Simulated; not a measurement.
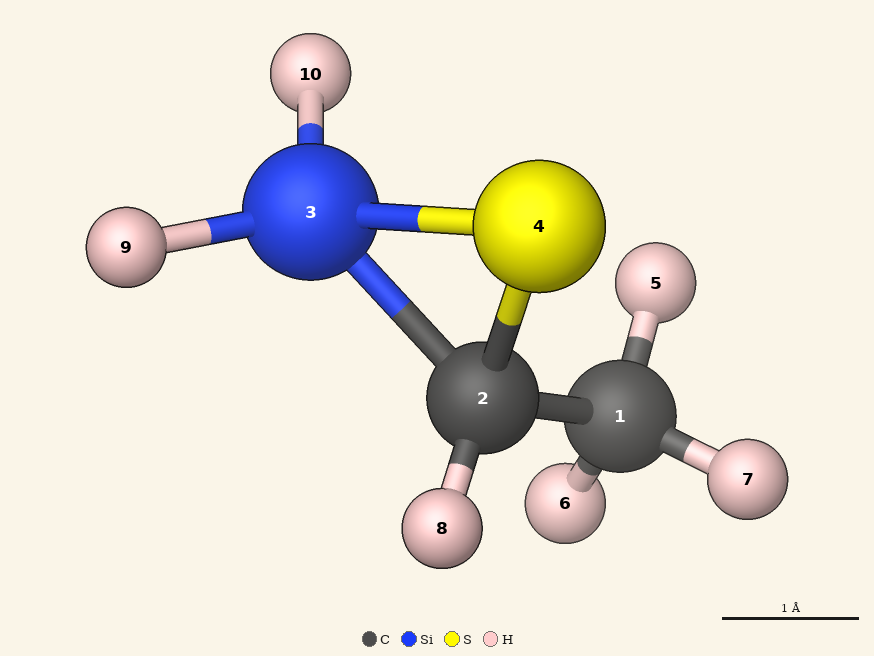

Orthographic view with a scale bar. The geometry was computed by an optimisation with PBE-D4/def2-SVP. No frequency run is at hand to confirm it as a minimum.

Give an XYZ file in the frame of the picture: x to the right, y up, z towards the viewer, origin at the mean of the atomic positions.

```xyz
10
C2H6SSi
C    1.03  -0.59  -0.73
C    0.02  -0.45   0.39
Si  -1.25   0.92   0.46
S    0.44   0.81   1.74
H    1.30   0.40  -1.17
H    0.63  -1.23  -1.54
H    1.97  -1.05  -0.37
H   -0.28  -1.41   0.84
H   -2.61   0.66   1.03
H   -1.25   1.94  -0.64
```

Time and hardware: the run behind this (10 atoms in its input) took 10 s on 2 threads of Arm Neoverse V1. The host was shared, and the program was a development build.
